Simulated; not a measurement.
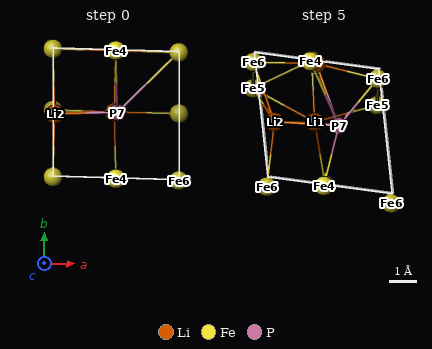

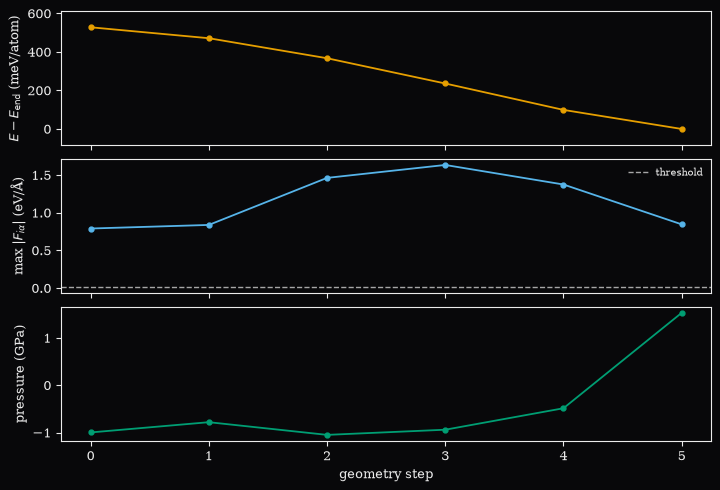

First and last geometry of a relaxation of solid Li₃Fe₃P (a generated structure, set up in P1) (coarse preliminary run), with the history of the run. The picture is a ball-and-stick view of the cell of the calculation, seen along the c axis.

These are results of an electronic-structure code, DFT PBE, scalar-relativistic, plane waves, PAW, not measurements. (plane-wave cutoff 420 eV; k-point mesh 4 × 4 × 4; occupations gaussian; smearing width 0.1 eV; collinear spin; cell and atoms relaxed; force threshold 0.015 eV/Å; at most 120 steps)

Read the history and describe the run.

Answer. The run was cut off at its time limit before the relaxation converged, so the last structure is only a point on the way. Over 5 geometry steps the energy falls by 528 meV per atom. Largest force component: 0.79 eV/Å at the start, 0.85 eV/Å at the end. The pressure goes from −1.00 to 1.53 GPa. A Fe atom moves most relative to the cell: 0.94 Å roughly along [−1 3 −1]. Largest moves by element: Fe 0.94 Å, P 0.68 Å, Li 0.46 Å. The drawn cell changes as follows: a 4.681 → 4.659 Å (−0.5 %), b 4.761 → 4.655 Å (−2.2 %), c 4.691 → 4.507 Å (−3.9 %), α 90.6° → 91.4°, β 90.1° → 91.3°, γ 91.6° → 103.8°; the volume changes by −9.2 %. Near-neighbour distances that change, for instance: Fe–P 3.314 → 2.312 Å, Fe–P 3.194 → 2.354 Å, Fe–Fe 3.200 → 2.382 Å, Fe–Fe 3.334 → 2.545 Å. New bonds form: Fe–Fe (3.20 → 2.38 Å), Fe–Fe (3.22 → 2.43 Å), Fe–P (3.31 → 2.31 Å), Li–Li (3.11 → 2.40 Å). Bond angles that change, for instance: Li–Fe–Li 171.7° → 113.3°, Fe–Li–Fe 171.7° → 113.3°, Fe–Li–Fe 177.5° → 131.4°. The space group stays P1 (No. 1). The run took 4.8 min on 1 thread of Intel(R) Xeon(R) Platinum 8488C (Sapphire Rapids), with other jobs on the host, peak memory 0.56 GiB.
